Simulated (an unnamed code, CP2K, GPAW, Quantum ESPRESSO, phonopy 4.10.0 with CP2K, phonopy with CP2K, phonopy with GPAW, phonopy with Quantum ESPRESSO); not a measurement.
# TaAgTe3 (Pm-3m): frozen phonons in the unit cell, part 3 of 3

Is this structure of TaAgTe3 (Pm-3m) stable at the zone centre, and do the programs agree?

Quantum ESPRESSO 7.5; DFT PBEsol, scalar-relativistic, plane waves, PseudoDojo norm-conserving pseudopotentials (first level; the others are named where they enter).

So far, highest optical zone-centre mode (no LO-TO term) (cm⁻¹): step 5 (force constants by phonopy, Quantum ESPRESSO PBEsol (own cell)) 202; step 8 (from forces to phonons, GPAW LDA (own cell)) 212.

The structure was built from a prototype and need not be the compound's stable phase.

## Step 12: Force constants by phonopy, CP2K GFN1-xTB

Level of this step: GFN1-xTB tight binding, periodic (phonopy 4.10.0 with CP2K).

Contents of phonons.py:

```python
import numpy as np
import phonopy

ph = phonopy.load('phonopy_disp.yaml', produce_fc=False, is_nac=False)
f = np.load('forces.npy')
ph.forces = f - f.mean(axis=1, keepdims=True)
ph.produce_force_constants()
ph.symmetrize_force_constants()
ph.run_qpoints([[0, 0, 0]])
print('THz', np.round(ph.qpoints.frequencies[0], 3))
ph.set_irreps([0, 0, 0], degeneracy_tolerance=0.05)
ph.show_irreps()
```

Launch:

```console
> python phonons.py
```

Log:

```text
THz [-3.359 -3.359 -3.359 -2.312 -2.312 -2.312 -2.024 -2.024 -2.024 -0.
 -0.     0.     7.316  7.316  7.316]

-------------------------------
  Irreducible representations
-------------------------------
q-point: [0. 0. 0.]
Point group: m-3m
Point group at q-point: m-3m

Original rotation matrices:

     1         2         3         4         5         6
 --------  --------  --------  --------  --------  --------
  1  0  0  -1  0  0   0 -1  0   0  1  0  -1  0  0   1  0  0
  0  1  0   0 -1  0   1  0  0  -1  0  0   0 -1  0   0  1  0
  0  0  1   0  0 -1   0  0  1   0  0 -1   0  0  1   0  0 -1

     7         8         9        10        11        12
 --------  --------  --------  --------  --------  --------
[...]
13        14        15        16        17        18
 --------  --------  --------  --------  --------  --------
[...]
37        38        39        40        41        42
[...]
43        44        45        46        47        48
[...]
Transformation matrix:

 1.000  0.000  0.000
 0.000  1.000  0.000
[...]
C2        sgd       C3        S6        C4        S4
[...]
C3        S6        C2        sgd       C3        S6
[...]
C4        S4        C3        S6        C4        S4
[...]
C3        S6        C2        sgd       C3        S6
 --------  --------  --------  --------  --------  --------
[...]
C2        sgd       C3        S6        C4        S4
 --------  --------  --------  --------  --------  --------
[...]
0  0 -1   0  0  1   0  0 -1   0  0  1   0  0 -1   0  0  1
  0 -1  0   0  1  0  -1  0  0   1  0  0   0  1  0   0 -1  0

Character table:

  1 (  -3.359): T1u
    ( 3,   0.0) ( 3, 180.0) ( 1,   0.0) ( 1, 180.0) ( 1, 180.0) ( 1,   0.0)
    ( 1,   0.0) ( 1, 180.0) ( 1, 180.0) ( 1,   0.0) ( 1, 180.0) ( 1,   0.0)
    ( 1, 180.0) ( 1,   0.0) ( 1, 180.0) ( 1,   0.0) ( 0,   0.0) ( 0,   0.0)
[...]
4 (  -2.312): T2u
[...]
7 (  -2.024): T1u
[...]
10 (  -0.000): T1u
[...]
13 (   7.316): T1u
[...]
( 0,   0.0) ( 0,   0.0) ( 1, 180.0) ( 1,   0.0) ( 0,   0.0) ( 0,   0.0)
    ( 1, 180.0) ( 1,   0.0) ( 0,   0.0) ( 0,   0.0) ( 1,   0.0) ( 1, 180.0)
```

Numbers from this step:

| Item | Value |
| --- | --- |
| highest optical zone-centre mode (no LO-TO term) | 244.0 cm⁻¹ |
| lowest optical zone-centre mode | -112.0 cm⁻¹ |

No LO-TO term; unit eigenvectors of the mass-weighted matrix. Modes at Γ, with each element's share of the kinetic energy (negative means imaginary):

```csv
mode,frequency (cm⁻¹),symmetry,Ag %,Ta %,Te %
1,-112.0,T1u,64,1,35
2,-112.0,T1u,64,1,35
3,-112.0,T1u,64,1,35
4,-77.1,T2u,0,0,100
5,-77.1,T2u,0,0,100
6,-77.1,T2u,0,0,100
7,-67.5,T1u,20,46,34
8,-67.5,T1u,20,46,34
9,-67.5,T1u,20,46,34
10,0.0,T1u,16,27,57
11,0.0,T1u,16,27,57
12,0.0,T1u,16,27,57
13,244.0,T1u,0,26,74
14,244.0,T1u,0,26,74
15,244.0,T1u,0,26,74
```

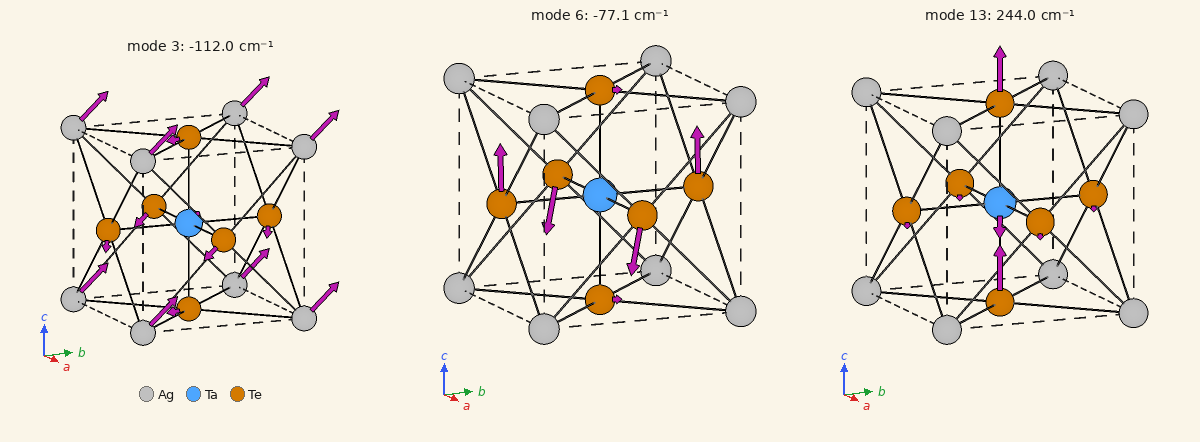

Displacement patterns of modes 3, 6 and 13 at Γ; arrows are exaggerated. Some periodic images of atoms are drawn too.

The highest optical mode goes from 202 cm⁻¹ in the first level to 244 cm⁻¹ in the same cell, which was relaxed with PBEsol and not with GFN1-xTB.

## Step 13: The two compared: Quantum ESPRESSO PBEsol PseudoDojo 74 (own cell) and CP2K GFN1-xTB

Worked out from the results:

| Item | Value |
| --- | --- |
| root-mean-square difference | 50.17 cm⁻¹ |
| largest difference | 77.77 cm⁻¹ |

Optical modes, paired by symmetry label. Frequencies side by side, by row:

```csv
q (reciprocal lattice),mode,Quantum ESPRESSO PBEsol PseudoDojo 74 (own cell) (cm⁻¹),CP2K GFN1-xTB (cm⁻¹)
0 0 0,1,-71.59,-77.12
0 0 0,2,-71.59,-77.12
0 0 0,3,-71.59,-77.12
0 0 0,4,-64.75,-112
0 0 0,5,-64.75,-112
0 0 0,6,-64.75,-112
0 0 0,10,10.26,-67.51
0 0 0,11,10.26,-67.51
0 0 0,12,10.26,-67.51
0 0 0,13,202.2,244
0 0 0,14,202.2,244
0 0 0,15,202.2,244
```

The largest difference on the solved modes is 77.8 cm⁻¹, 38 % of the first level's highest frequency, on a mode that goes from 10 to 68i cm⁻¹.

## Step 14: All levels side by side

Results are set side by side.

Optical modes at the zone centre, no LO-TO term. Levels:

```csv
level,volume (Å³/atom),highest (cm⁻¹),median (cm⁻¹),lowest optical (cm⁻¹),imaginary modes
Quantum ESPRESSO PBEsol PseudoDojo 74 (own cell),30.62,202.2,-27.2,-71.6,6
GPAW LDA 500 (own cell),29.49,212.2,-41.2,-70.5,9
CP2K GFN1-xTB,30.62,244,-72.3,-112,9
```

The highest mode spans 202.2 to 244.0 cm⁻¹ over the rows.

## Step 15: Results

```json
{"space group after relaxation": "Pm-3m", "highest and lowest optical mode, Quantum ESPRESSO PBEsol PseudoDojo 74 (own cell)": "202 and -72 cm⁻¹", "highest and lowest optical mode, GPAW LDA 500 (own cell)": "212 and -70 cm⁻¹", "highest and lowest optical mode, CP2K GFN1-xTB": "244 and -112 cm⁻¹", "highest optical zone-centre mode (no LO-TO term) (first level)": "202.2 cm⁻¹"}
```

**Reading.** With Quantum ESPRESSO PBEsol the optical modes of TaAgTe3 at the zone centre run from 72i to 202 cm⁻¹, so the structure is a saddle point at this level. In the first level's cell, CP2K GFN1-xTB misses Quantum ESPRESSO PBEsol PseudoDojo 74 by 25 % of its highest frequency (root mean square). Each in its own relaxed cell, GPAW LDA 500 misses Quantum ESPRESSO PBEsol PseudoDojo 74 by 6.3 % of its highest frequency (root mean square). GPAW LDA 500 (own cell) and CP2K GFN1-xTB stand 19 % apart by the same measure. Imaginary modes count as negative numbers here; near zero a small change of the force constants moves a frequency far, so these shares overstate differences in soft modes and another measure could rank the levels otherwise. The levels ran on unlike k meshes (6×6×6 and 8×8×8), which enters the differences in a metal. Where modes are paired by rank, a crossing of modes can hide larger changes than these shares show. No phonons were obtained from GPAW LDA dzp. Every level has imaginary modes at the zone centre, so this structure is a saddle point. Fitted and semiempirical models are trusted only near the systems that they were fitted to. These are harmonic frequencies at zero temperature: anharmonic shifts and linewidths and thermal expansion are left out. Spin-orbit coupling is left out, which can matter for the heavy elements here. In a metal the frequencies hang on the k mesh and the smearing, most of all near Kohn anomalies. The unnamed code's run uses PAW files made for PBE under another functional. The structure is a hypothetical one, built on a prototype. The electrons are smeared by 0.0999611 and 0.1 eV in the forces, which acts like an electron temperature; in a metal or semimetal, modes can move by several per cent with it and with the k mesh.

Measured cost of this study's runs, whether or not they are used above (TaAgTe3, 5 atoms), all on 4 threads of Arm Neoverse V1, shared host:

| program | run | level | k-mesh | cutoff | supercell | wall time |
| --- | --- | --- | --- | --- | --- | --- |
| unnamed code | SCF | PBEsol | 4×4×4 | 420 eV | – | 2.3 s |

[Host names and launcher messages were left out of these logs when they were recorded.]

[Logs are printed without paths, hosts, clocks, repeated set-up lines and the standing remarks that a program may print on its own settings, such as how far it seeks lower states.]

[Hosts, paths, dates, database ids (printed as entryN), source tags and the programs' standing remarks are cut or masked in the printed files.]
